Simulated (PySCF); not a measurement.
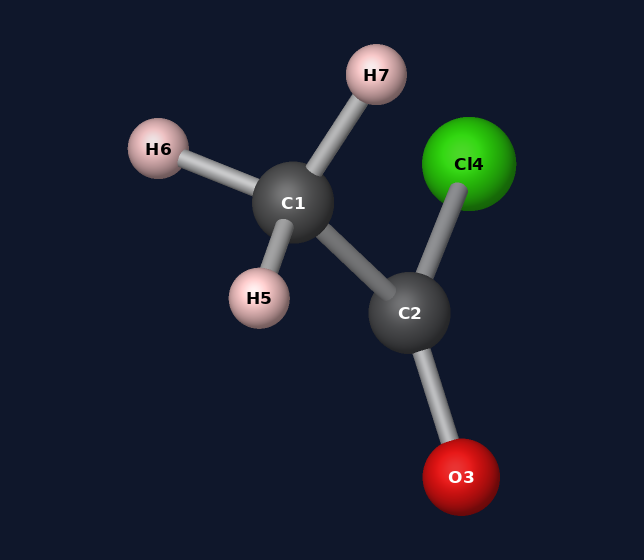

The geometry was computed by an optimisation with PBE0-D3(BJ)/def2-SVP. No frequency run is at hand to confirm it as a minimum. Properties computed with B3LYP/pcJ-1 indirect spin-spin coupling, non-relativistic, gas phase (PySCF 2.14.0). Isotopes: 13C, 1H, 17O.

Give the spin–spin coupling constants of these pairs, with the number of bonds between them: C1/H7, C2/O3, C2/H5, O3/H7.

```csv
pair,bonds apart,J (Hz)
"C1, H7",1,138.7
"C2, O3",1,24.6
"C2, H5",2,−3.6
"O3, H7",3,−2.4
```

Time and hardware: the B3LYP/pcJ-1 indirect spin-spin coupling run behind this (7 atoms in its input) needed 8 s (wall time) on one thread of AMD EPYC 7R43, with a peak memory of 0.58 GiB. The host was shared, so the time is rough.
